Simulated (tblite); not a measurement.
# Geometry relaxation of C8H12F2

C8H12F2, computed with GFN2-xTB geometry optimisation, gas phase (tblite 0.8.0).

It belongs to a series of runs on one base structure; here: H on C replaced by cPr.

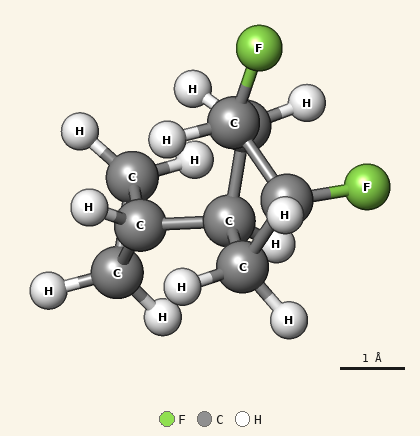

*The input geometry (ball-and-stick view, seen at a tilt).*

**Input**
```
{"job": {"kind": "relax", "xc": "GFN2-xTB", "basis": "xTB"}, "charge": 0, "multiplicity": 1}
F     -2.549000    -1.333900     0.498400
C     -2.299100    -0.288300    -0.360900
C     -1.013600    -0.619400    -1.130100
C      0.042500    -0.543300    -0.084200
C      1.226000     0.297900    -0.440400
C      2.263000     0.315200     0.676800
C      2.585200    -0.259400    -0.684900
C     -0.571100     0.145500     1.139900
C     -1.743100     0.848300     0.501200
F     -2.650300     1.364500     1.385300
H     -3.125400    -0.011400    -1.000300
H     -0.893800     0.122000    -1.952100
H     -1.151100    -1.660700    -1.508500
H      0.335500    -1.569400     0.191100
H      0.969800     1.325500    -0.812600
H      2.119600    -0.470100     1.477400
H      2.573900     1.320000     0.976500
H      3.283600     0.380100    -1.280400
H      2.744700    -1.351200    -0.800000
H     -0.838800    -0.540300     1.952300
H      0.114300     0.921500     1.497500
H     -1.433300     1.626200    -0.242900
```

The first line tells a small driver script what to run in tblite; the rest is the geometry in Å.

Run on 1 CPU thread, shared host.

Launched with:
```bash
OMP_NUM_THREADS=1 python <driver script> task.json out
```

**The program's output**
```
step      E/eV     max force
  0    -889.19907    2.294
  1    -889.44069    0.905
  2    -889.55514    0.690
  3    -889.64320    0.661
  4    -889.69635    0.727
  5    -889.74359    0.575
  6    -889.76976    0.316
  7    -889.78826    0.297
  8    -889.80419    0.348
  9    -889.82389    0.321
 10    -889.84660    0.422
 11    -889.86941    0.377
 12    -889.88872    0.283
 13    -889.90495    0.261
 14    -889.91942    0.257
 15    -889.93255    0.256
 16    -889.94518    0.273
 17    -889.95745    0.244
 18    -889.96905    0.239
 19    -889.97982    0.246
 20    -889.98963    0.237
 21    -889.99912    0.283
 22    -890.00830    0.245
 23    -890.01605    0.204
 24    -890.02259    0.188
 25    -890.02902    0.174
 26    -890.03509    0.176
 27    -890.03988    0.177
 28    -890.04316    0.127
 29    -890.04552    0.086
 30    -890.04758    0.093
 31    -890.04933    0.084
 32    -890.05044    0.058
 33    -890.05107    0.041
 34    -890.05153    0.046
 35    -890.05192    0.046
 36    -890.05219    0.034
 37    -890.05237    0.024
 38    -890.05253    0.033
 39    -890.05272    0.041
 40    -890.05293    0.041
 41    -890.05311    0.028
 42    -890.05325    0.032
 43    -890.05339    0.033
 44    -890.05355    0.031
 45    -890.05374    0.031
 46    -890.05393    0.032
 47    -890.05410    0.036
 48    -890.05431    0.040
 49    -890.05458    0.048
 50    -890.05489    0.046
 51    -890.05522    0.043
 52    -890.05558    0.056
 53    -890.05605    0.062
 54    -890.05674    0.066
 55    -890.05764    0.072
 56    -890.05857    0.056
 57    -890.05931    0.055
 58    -890.05986    0.055
 59    -890.06037    0.057
 60    -890.06082    0.036
 61    -890.06114    0.034
 62    -890.06138    0.040
 63    -890.06163    0.036
 64    -890.06190    0.036
 65    -890.06213    0.031
 66    -890.06229    0.028
 67    -890.06243    0.027
 68    -890.06267    0.032
 69    -890.06293    0.039
 70    -890.06324    0.038
 71    -890.06352    0.036
 72    -890.06375    0.028
 73    -890.06393    0.025
 74    -890.06406    0.020
 75    -890.06413    0.019
 76    -890.06418    0.017
 77    -890.06421    0.014
 78    -890.06425    0.014
 79    -890.06429    0.012
 80    -890.06433    0.013
 81    -890.06435    0.010
 82    -890.06437    0.009
```

**Trajectory as extended XYZ (Å, eV, eV/Å), 5 of the 83 frames kept, from step=0 to step=82**
```
22
Properties=species:S:1:pos:R:3:forces:R:3 step=0 energy=-889.19907
F    -2.5490   -1.3339    0.4984   -0.8340  -0.1950  -0.5440
C    -2.2991   -0.2883   -0.3609    0.9470   0.4370   0.2380
C    -1.0136   -0.6194   -1.1301   -1.6710  -0.7710  -1.3700
C     0.0425   -0.5433   -0.0842    1.0350  -0.6420   0.7520
C     1.2260    0.2979   -0.4404    0.5500   0.7310   0.4550
C     2.2630    0.3152    0.6768   -0.2930  -0.9110   0.1200
C     2.5852   -0.2594   -0.6849    1.0940   0.6600  -0.4070
C    -0.5711    0.1455    1.1399    0.3410   0.9560   0.3220
C    -1.7431    0.8483    0.5012   -0.8070  -0.0240  -0.4870
F    -2.6503    1.3645    1.3853    0.0690   0.2090  -0.1050
H    -3.1254   -0.0114   -1.0003   -0.5840  -0.3590   0.1630
H    -0.8938    0.1220   -1.9521    0.0420  -0.7270   0.3990
H    -1.1511   -1.6607   -1.5085    0.3500   0.8360  -0.1990
H     0.3355   -1.5694    0.1911    0.2610   0.3380  -0.0930
H     0.9698    1.3255   -0.8126    0.2700  -1.1740   0.0230
H     2.1196   -0.4701    1.4774    0.2600   1.3550  -0.7930
H     2.5739    1.3200    0.9765    0.3840  -0.8040   0.0140
H     3.2836    0.3801   -1.2804   -0.6910  -0.8730   0.2960
H     2.7447   -1.3512   -0.8000   -0.2110   1.0270   0.1550
H    -0.8388   -0.5403    1.9523   -0.1810   0.3300  -0.3060
H     0.1143    0.9215    1.4975   -0.1430  -0.3600   0.4170
H    -1.4333    1.6262   -0.2429   -0.1890  -0.0360   0.9520
22
Properties=species:S:1:pos:R:3:forces:R:3 step=20 energy=-889.98963
F    -2.8542   -1.3289    0.2552    0.0600   0.0770  -0.0830
C    -2.3267   -0.2543   -0.4316    0.0830   0.0090  -0.0980
C    -0.9964   -0.6361   -1.0801    0.1370  -0.0260   0.0230
C     0.0870   -0.4829    0.0240   -0.0640   0.0170   0.0460
C     1.3115    0.3273   -0.3715   -0.1200  -0.0820  -0.0080
C     2.4606    0.3477    0.5964   -0.0750   0.1090  -0.0060
C     2.6321   -0.2991   -0.7371   -0.2240  -0.0030  -0.0760
C    -0.6662    0.1947    1.1996   -0.0150  -0.0610  -0.0350
C    -1.8904    0.8358    0.5484    0.0510  -0.0590   0.0080
F    -2.8669    1.1754    1.4496    0.0730  -0.0030  -0.0300
H    -3.0917    0.0546   -1.1492   -0.0500   0.0200   0.0360
H    -0.8120    0.0405   -1.9152    0.0730  -0.0520   0.0150
H    -1.0468   -1.6565   -1.4546    0.0360   0.0150  -0.0590
H     0.4192   -1.4812    0.3307    0.0180   0.1430   0.0220
H     1.0788    1.2590   -0.8803   -0.0220  -0.0640   0.0950
H     2.3778   -0.2883    1.4642    0.0580   0.0070   0.0030
H     2.9666    1.2786    0.7770    0.0670   0.1220   0.0920
H     3.2245    0.2298   -1.4712    0.0030  -0.1530   0.0110
H     2.7258   -1.3733   -0.7729   -0.0720   0.0120  -0.0670
H    -1.0391   -0.5755    1.8778    0.0420   0.1030   0.0980
H    -0.0570    0.9063    1.7592   -0.0510  -0.0880  -0.1230
H    -1.6471    1.7459   -0.0194   -0.0090  -0.0430   0.1350
22
Properties=species:S:1:pos:R:3:forces:R:3 step=41 energy=-890.05311
F    -2.8879   -1.3157    0.0883   -0.0150   0.0010  -0.0030
C    -2.2828   -0.2272   -0.5013    0.0000  -0.0050   0.0110
C    -0.9234   -0.6380   -1.0600   -0.0110   0.0040  -0.0100
C     0.0895   -0.4747    0.0995   -0.0190  -0.0050  -0.0030
C     1.2844    0.3536   -0.3174   -0.0020   0.0020   0.0250
C     2.5068    0.3757    0.5518    0.0060  -0.0010  -0.0050
C     2.5394   -0.3287   -0.7700    0.0120   0.0060   0.0050
C    -0.6980    0.1886    1.2476   -0.0060   0.0010   0.0010
C    -1.9179    0.8048    0.5722    0.0050   0.0000  -0.0010
F    -2.9451    1.0435    1.4482    0.0060  -0.0050  -0.0100
H    -2.9907    0.1440   -1.2499    0.0170  -0.0130   0.0180
H    -0.6623    0.0146   -1.8924    0.0140   0.0060  -0.0080
H    -0.9659   -1.6607   -1.4300    0.0000  -0.0050   0.0160
H     0.4481   -1.4541    0.4228    0.0030   0.0060   0.0130
H     1.0219    1.2832   -0.8094    0.0050  -0.0020   0.0050
H     2.5010   -0.2221    1.4507    0.0070  -0.0140  -0.0230
H     3.0502    1.3026    0.6535   -0.0080  -0.0030   0.0010
H     3.1072    0.1080   -1.5763    0.0130   0.0190  -0.0050
H     2.5577   -1.4076   -0.7646   -0.0080  -0.0070  -0.0150
H    -1.0506   -0.5598    1.9582   -0.0170   0.0040  -0.0050
H    -0.1017    0.9239    1.7840   -0.0110   0.0150  -0.0080
H    -1.6901    1.7654    0.0938    0.0110  -0.0030   0.0000
22
Properties=species:S:1:pos:R:3:forces:R:3 step=62 energy=-890.06138
F    -2.9137   -1.2980    0.0662    0.0020  -0.0080   0.0010
C    -2.2633   -0.2356   -0.5230   -0.0020  -0.0110  -0.0020
C    -0.8910   -0.6841   -1.0182   -0.0020  -0.0130  -0.0020
C     0.0907   -0.4761    0.1620    0.0010   0.0170  -0.0080
C     1.2777    0.3655   -0.2509    0.0110  -0.0020  -0.0210
C     2.5509    0.3117    0.5390   -0.0040  -0.0140  -0.0070
C     2.5003   -0.2751   -0.8388   -0.0190   0.0140  -0.0060
C    -0.7295    0.2210    1.2660   -0.0100  -0.0060   0.0020
C    -1.9296    0.8176    0.5390    0.0030   0.0080  -0.0130
F    -2.9859    1.0719    1.3752    0.0210  -0.0020   0.0040
H    -2.9333    0.1286   -1.3082    0.0050  -0.0050   0.0020
H    -0.5926   -0.0814   -1.8759   -0.0020   0.0100   0.0170
H    -0.9386   -1.7240   -1.3348    0.0100  -0.0210   0.0060
H     0.4558   -1.4399    0.5243   -0.0020   0.0250  -0.0070
H     0.9954    1.3335   -0.6501    0.0150  -0.0030   0.0010
H     2.6013   -0.3706    1.3734   -0.0080   0.0070   0.0150
H     3.1006    1.2275    0.6938    0.0070  -0.0140  -0.0080
H     3.0148    0.2365   -1.6379    0.0000  -0.0060   0.0100
H     2.5210   -1.3509   -0.9315   -0.0270   0.0290   0.0040
H    -1.1046   -0.5018    1.9904   -0.0040  -0.0170   0.0090
H    -0.1468    0.9751    1.7919   -0.0140  -0.0080   0.0090
H    -1.6900    1.7679    0.0474    0.0190   0.0190  -0.0070
22
Properties=species:S:1:pos:R:3:forces:R:3 step=82 energy=-890.06437
F    -2.9123   -1.2962    0.0673   -0.0010   0.0030   0.0030
C    -2.2505   -0.2452   -0.5299    0.0040  -0.0010  -0.0020
C    -0.8718   -0.7057   -0.9961    0.0040  -0.0010  -0.0010
C     0.0963   -0.4617    0.1885    0.0000   0.0000   0.0000
C     1.2741    0.3929   -0.2244    0.0000  -0.0010   0.0060
C     2.5666    0.2836    0.5277   -0.0050   0.0010   0.0010
C     2.4666   -0.2475   -0.8695   -0.0030   0.0000   0.0040
C    -0.7489    0.2261    1.2772    0.0010  -0.0020   0.0020
C    -1.9276    0.8249    0.5190    0.0030   0.0010   0.0010
F    -2.9952    1.1057    1.3310    0.0020   0.0040   0.0030
H    -2.9073    0.1072   -1.3310    0.0000  -0.0020  -0.0020
H    -0.5633   -0.1264   -1.8659   -0.0010  -0.0020  -0.0010
H    -0.9130   -1.7558   -1.2798    0.0010   0.0020  -0.0060
H     0.4788   -1.4129    0.5642   -0.0010   0.0000  -0.0040
H     0.9942    1.3788   -0.5778    0.0010  -0.0070  -0.0010
H     2.6195   -0.4270    1.3384    0.0080   0.0020  -0.0040
H     3.1442    1.1788    0.6990   -0.0040   0.0010  -0.0040
H     2.9758    0.2823   -1.6597   -0.0060   0.0030   0.0010
H     2.4533   -1.3179   -1.0059    0.0010  -0.0010   0.0010
H    -1.1424   -0.5044    1.9848   -0.0050  -0.0010   0.0000
H    -0.1823    0.9759    1.8257   -0.0030   0.0010   0.0050
H    -1.6652    1.7639    0.0162    0.0040   0.0000  -0.0030
```

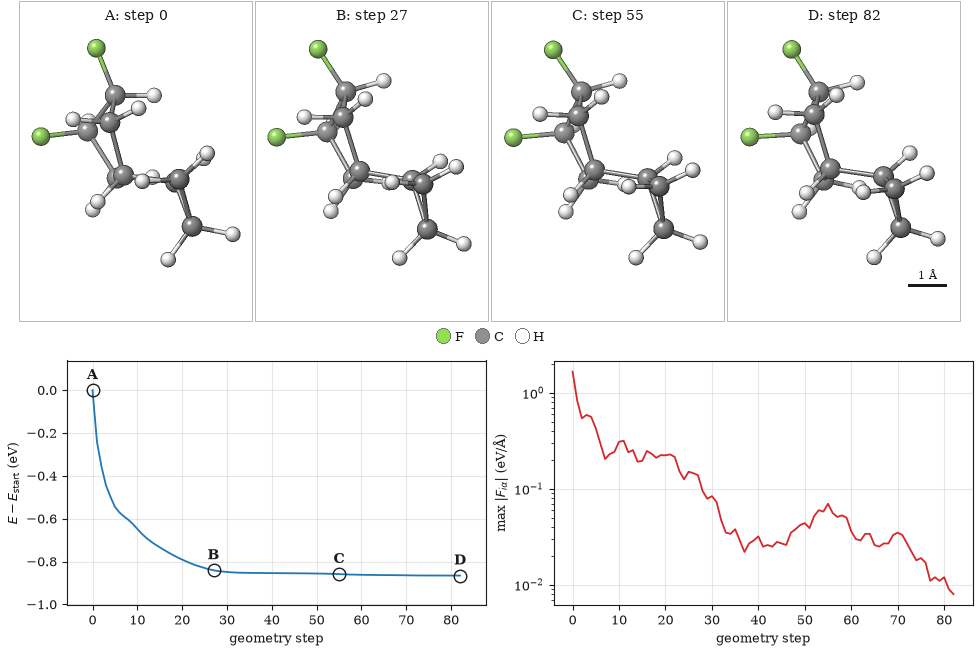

*Frames of the relaxation (ball-and-stick view, seen at an oblique angle) above the curves, on which the letters mark them (steps are counted from 0).*

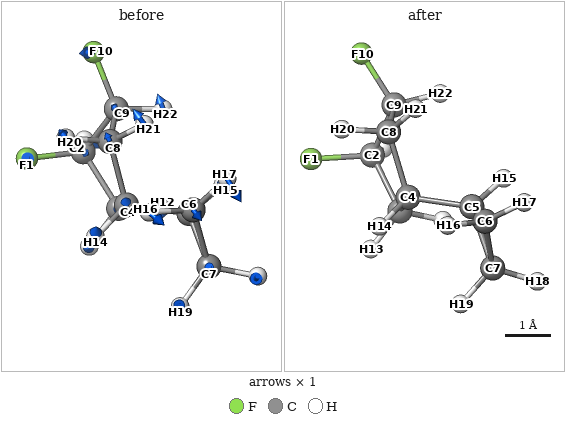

*Before (left) and after (right) the relaxation, at one scale (ball-and-stick view, seen at an oblique angle). The blue arrows give the displacements, at true length.*

H17 moves most after the best rigid fit: 0.65 Å. By element the largest moves are H 0.65 Å, F 0.57 Å, C 0.34 Å. Among the contacts that change: C3–C4 1.488 → 1.549 Å, C6–H16 1.131 → 1.079 Å, C5–H15 1.123 → 1.084 Å, C7–H19 1.109 → 1.079 Å. Among the angles that change: F1–C2–H11 115.2° → 105.9°, C4–C5–C6 111.7° → 119.5°, C5–C4–C8 104.7° → 111.6°. Over 82 geometry steps the energy falls by 0.865 eV. Largest force component: 1.7 eV/Å at the start, 0.008 eV/Å at the end. (Atoms are counted from 1 in the order of the input.)

**Results in brief**

```csv
quantity,value
outcome,converged
total energy,−890.0644 eV
wall time,1.1 s
peak memory,0.18 GiB
```

Hardware: one thread of Arm Neoverse N1. The machine was shared with other jobs.
